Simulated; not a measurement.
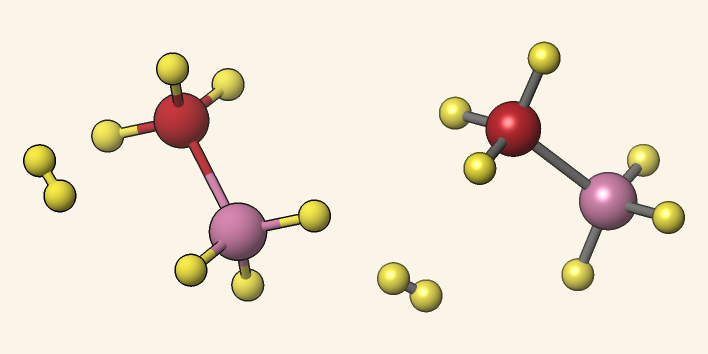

Both panels show the same species. Colours: germanium pink, silicon red, hydrogen yellow.

The geometry was computed by an optimisation with PBE0-D4/def2-TZVP. No frequency run is at hand to confirm it as a minimum.

Describe the molecule.

Formula GeH8Si. Judged by distances it falls into 2 fragments: GeH6Si, H2. Coordination: 1 Ge tetrahedral; 1 Si tetrahedral.

The PBE0-D4/def2-TZVP run behind this (10 atoms in its input) took 1.8 min of wall time on 4 threads of AMD EPYC. The host was shared with other jobs. The program was a development build.
